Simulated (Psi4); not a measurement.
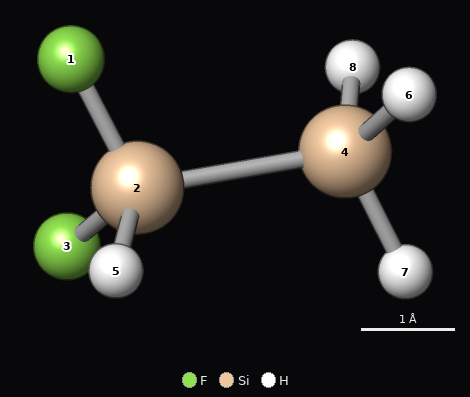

The input geometry (ball-and-stick view, seen at a tilt; atoms are numbered from 1 in the order of the input).

# Run report: Si2H4F2, single-point calculation

Si2H4F2, SMILES F[SiH](F)[SiH3], computed with M06-L/def2-SVP, RKS (Psi4 1.11).

The geometry comes from this level: PBE0-D4/def2-TZVP.

Input (job.py)
```python
import psi4

psi4.set_memory('1600 MB')
psi4.set_num_threads(1)
psi4.core.set_output_file('f2h4si2.out', False)

m = psi4.geometry("""
0 1
F      0.971900    -1.046400     1.729500
Si     1.061800    -0.320500     0.314000
F      1.618700    -1.392500    -0.725000
Si    -1.075200     0.372800    -0.346900
H      2.081000     0.748800     0.431800
H     -1.595200     1.352300     0.642900
H     -0.983200     1.025300    -1.679300
H     -1.987700    -0.796800    -0.422700
units angstrom
symmetry c1
""")

psi4.set_options({
    'puream': True,
    'scf_type': 'pk',
    'dft_radial_points': 250,
    'dft_spherical_points': 1202,
})

energy_value = psi4.energy('m06-l/def2-SVP', molecule=m)
print(f'm06-l/def2-SVP energy: {energy_value:.10f} Eh')
```

Run as:
```bash
python job.py
```

What the program printed
```
=> Loading Basis Set <=

    Name: DEF2-SVP
    Role: ORBITAL
    Keyword: BASIS

         ---------------------------------------------------------
                                   SCF
                              RKS Reference
                        1 Threads,   1525 MiB Core
         ---------------------------------------------------------

  ==> Geometry <==

    Molecular point group: c1
    Full point group: C1

    Geometry (in Angstrom), charge = 0, multiplicity = 1:

       Center              X                  Y                   Z               Mass
    ------------   -----------------  -----------------  -----------------  -----------------
         F            0.498977977870    -0.612399871533     1.554691121696    18.998403162730
         SI           0.588877977870     0.113500128467     0.139191121696    27.976926534650
         F            1.145777977870    -0.958499871533    -0.899808878304    18.998403162730
         SI          -1.548122022130     0.806800128467    -0.521708878304    27.976926534650
         H            1.608077977870     1.182800128467     0.256991121696     1.007825032230
         H           -2.068122022130     1.786300128467     0.468091121696     1.007825032230
         H           -1.456122022130     1.459300128467    -1.854108878304     1.007825032230
         H           -2.460622022130    -0.362799871533    -0.597508878304     1.007825032230

  Running in c1 symmetry.

  Rotational constants: A =      0.21379  B =      0.09370  C =      0.07277 [cm^-1]
  Rotational constants: A =   6409.29714  B =   2809.11855  C =   2181.58627 [MHz]
  Nuclear repulsion =  227.316293262106285

  Charge       = 0
  Multiplicity = 1
  Electrons    = 50
  Nalpha       = 25
  Nbeta        = 25

  ==> Algorithm <==

  SCF Algorithm Type is PK.
  DIIS enabled.
  MOM disabled.
  Fractional occupation disabled.
  Guess Type is SAD.
  Energy threshold   = 1.00e-06
  Density threshold  = 1.00e-06
  Integral threshold = 1.00e-12

  ==> Primary Basis <==

  Basis Set: DEF2-SVP
    Blend: DEF2-SVP
    Number of shells: 40
    Number of basis functions: 84
    Number of Cartesian functions: 88
    Spherical Harmonics?: true
    Max angular momentum: 2

  ==> DFT Potential <==

   => LibXC <=

    Version 7.1.2

   => Composite Functional: M06-L <=

    M06-L Meta-GGA XC Functional

    Deriv               =              1
    GGA                 =           TRUE
    Meta                =           TRUE

    Exchange Hybrid     =          FALSE
    MP2 Hybrid          =          FALSE

   => Exchange Functionals <=

    1.0000   XC_MGGA_X_M06_L

   => Correlation Functionals <=

    1.0000   XC_MGGA_C_M06_L

   => LibXC Density Thresholds  <==

    XC_MGGA_C_M06_L:  1.00E-12
    XC_MGGA_X_M06_L:  1.00E-15

   => Molecular Quadrature <=

    Radial Scheme          =       TREUTLER
    Pruning Scheme         =           NONE
    Nuclear Scheme         =       TREUTLER

    Blocking Scheme        =         OCTREE
    BS radius alpha        =              1
    Pruning alpha          =              1
    Radial Points          =            250
    Spherical Points       =           1202
    Total Points           =        2262274
    Total Blocks           =          14465
    Max Points             =            256
    Max Functions          =             82
    Weights Tolerance      =       1.00E-15

  ==> Integral Setup <==

  Using in-core PK algorithm.
   Calculation information:
      Number of atoms:                   8
      Number of AO shells:              40
      Number of primitives:             80
      Number of atomic orbitals:        88
      Number of basis functions:        84

      Integral cutoff                 1.00e-12
      Number of threads:                 1

  Performing in-core PK
  Using 12748470 doubles for integral storage.
  We computed 287066 shell quartets total.
  Whereas there are 336610 unique shell quartets.

  ==> DiskJK: Disk-Based J/K Matrices <==

    J tasked:                  Yes
    K tasked:                   No
    wK tasked:                  No
    Memory [MiB]:              379
    Schwarz Cutoff:          1E-12

  Cached 7.7% of DFT collocation blocks in 0.713 [GiB].

  Minimum eigenvalue in the overlap matrix is 6.5133714532E-03.
  Reciprocal condition number of the overlap matrix is 1.5098966857E-03.
    Using symmetric orthogonalization.

  ==> Pre-Iterations <==

  SCF Guess: Superposition of Atomic Densities via on-the-fly atomic UHF (no occupation information).

   -------------------------
    Irrep   Nso     Nmo
   -------------------------
     A         84      84
   -------------------------
    Total      84      84
   -------------------------

  ==> Iterations <==

                        Total Energy        Delta E     RMS |[F,P]|

   @RKS iter SAD:  -780.27833306778234   -7.80278e+02   0.00000e+00
   @RKS iter   1:  -780.71924970178588   -4.40917e-01   6.09153e-03 DIIS/ADIIS
   @RKS iter   2:  -780.61424573162594    1.05004e-01   9.19882e-03 DIIS/ADIIS
   @RKS iter   3:  -780.80896791432133   -1.94722e-01   9.30774e-04 DIIS/ADIIS
   @RKS iter   4:  -780.81203051351713   -3.06260e-03   1.98245e-04 DIIS/ADIIS
   @RKS iter   5:  -780.81221079816225   -1.80285e-04   4.54751e-05 DIIS
   @RKS iter   6:  -780.81222015189292   -9.35373e-06   8.45251e-06 DIIS
   @RKS iter   7:  -780.81222047855056   -3.26658e-07   2.57359e-06 DIIS
   @RKS iter   8:  -780.81222051347243   -3.49219e-08   4.85821e-07 DIIS
  Energy and wave function converged.

  ==> Post-Iterations <==

   Electrons on quadrature grid:
      Ntotal   =   50.0000000277 ; deviation = 2.770e-08

    Orbital Energies [Eh]
    ---------------------

    Doubly Occupied:

       1A    -65.888806     2A    -65.814969     3A    -24.501045
       4A    -24.500970     5A     -5.320946     6A     -5.258921
       7A     -3.634536     8A     -3.631932     9A     -3.628631
      10A     -3.569263    11A     -3.568903    12A     -3.568832
      13A     -1.167166    14A     -1.150178    15A     -0.550428
      16A     -0.505704    17A     -0.453346    18A     -0.434963
      19A     -0.420447    20A     -0.390884    21A     -0.380094
      22A     -0.365276    23A     -0.341180    24A     -0.340958
      25A     -0.278286

    Virtual:

      26A     -0.025683    27A     -0.025355    28A      0.020864
      29A      0.056550    30A      0.071835    31A      0.088505
      32A      0.110034    33A      0.209196    34A      0.264323
      35A      0.301347    36A      0.312806    37A      0.317315
      38A      0.343819    39A      0.388867    40A      0.422906
      41A      0.433423    42A      0.476347    43A      0.492228
      44A      0.525726    45A      0.532200    46A      0.562717
      47A      0.575069    48A      0.582120    49A      0.662749
      50A      0.810675    51A      0.840696    52A      0.899453
      53A      0.899738    54A      0.932015    55A      1.189284
      56A      1.204320    57A      1.217322    58A      1.288117
      59A      1.310589    60A      1.350981    61A      1.384055
      62A      1.486745    63A      1.519970    64A      1.525228
      65A      1.613783    66A      1.681040    67A      1.733946
      68A      1.760983    69A      1.771561    70A      1.805268
      71A      2.034361    72A      2.169428    73A      2.258594
      74A      2.266270    75A      3.038956    76A      3.053770
      77A      3.062506    78A      3.063427    79A      3.074624
      80A      3.154357    81A      3.178694    82A      3.273141
      83A      3.497045    84A      3.604946

    Final Occupation by Irrep:
              A
    DOCC [    25 ]
    NA   [    25 ]
    NB   [    25 ]

  @RKS Final Energy:  -780.81222051347243

   => Energetics <=

    Nuclear Repulsion Energy =            227.3162932621062851
    One-Electron Energy =               -1536.0374353797596996
    Two-Electron Energy =                 592.2603163994662054
    DFT Exchange-Correlation Energy =     -64.3513947952852021
    Empirical Dispersion Energy =           0.0000000000000000
    VV10 Nonlocal Energy =                  0.0000000000000000
    Total Energy =                       -780.8122205134724254

Computation Completed

Properties will be evaluated at   0.000000,   0.000000,   0.000000 [a0]

Properties computed using the SCF density matrix

 Multipole Moments:

 ------------------------------------------------------------------------------------
     Multipole            Electronic (a.u.)      Nuclear  (a.u.)        Total (a.u.)
 ------------------------------------------------------------------------------------

 L = 1.  Multiply by 2.5417464519 to convert [e a0] to [Debye]
 Dipole X            :          5.4024833           -5.6756055           -0.2731222
 Dipole Y            :         -4.7740031            5.3133551            0.5393520
 Dipole Z            :          2.0967720           -2.2446997           -0.1479277
 Magnitude           :                                                    0.6223977

 ------------------------------------------------------------------------------------

	total time  =         89 seconds =       1.48 minutes
```

Standard output
```
m06-l/def2-SVP energy: -780.8122205135 Eh
```

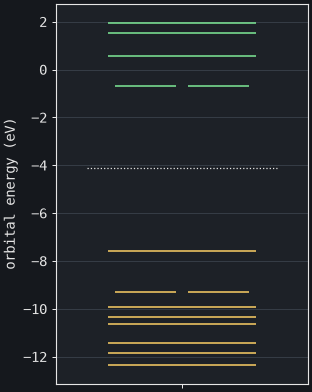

Orbital energies near the frontier; the dotted line parts filled from empty levels, and levels within 0.02 eV of each other stand side by side. Highest filled −7.57 eV, lowest empty −0.70 eV, 6.87 eV apart.

Results in brief

| quantity | value |
| --- | --- |
| outcome | converged |
| total energy | −780.812221 hartree |
| basis functions | 84 |
| HOMO | −7.57 eV |
| LUMO | −0.70 eV |
| dipole moment | 1.58 D |
| hardware | 1 thread of AMD EPYC (Zen 4), 24 GiB of memory available, shared host |
| wall time | 91 s |
| peak memory | 1.3 GiB |
